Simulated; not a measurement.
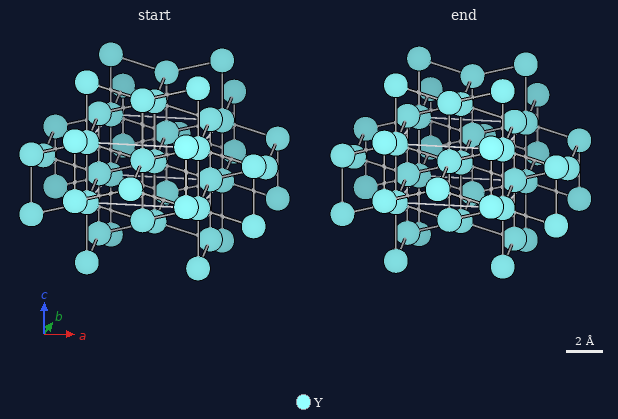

The structure of solid Y (built on the beta-tin_141 type) before (left) and after (right) a relaxation, at one scale.

The picture is a ball-and-stick view of the conventional cell (2 times the calculation's cell), seen slightly off an axis. Lengths and directions refer to the drawn axes.

Case: beta-tin type (I4_1/amd, No. 141).

Level of theory: DFT PBEsol, scalar-relativistic, plane waves, PAW. Settings: plane-wave cutoff 420 eV; k-point mesh 18 × 18 × 18; occupations gaussian; smearing width 0.1 eV; no spin polarisation; cell and atoms relaxed; force threshold 0.01 eV/Å; at most 80 steps.

Question: What changed between the two?

Answer: The energy falls by 35.1 meV per atom in 3 accepted moves (4 points after the start). All forces vanish by symmetry, so only the cell relaxes. The pressure goes from −3.06 to 0.01 GPa. At 1 point the geometry stayed and the basis and grid were re-selected for the new cell (energy shift of 0.1 meV per atom at most each time). The atoms keep their places relative to the cell (all moves are under 0.005 Å). The volume changes by −9.9 %, with a = b 6.322 → 6.077 Å (−3.9 %), c 3.449 → 3.361 Å (−2.5 %). Some distances before and after: Y–Y 3.276 → 3.153 Å, Y–Y 3.449 → 3.361 Å. The space group stays I4_1/amd (No. 141). The run took roughly 2.1 core-minutes on a shared host.
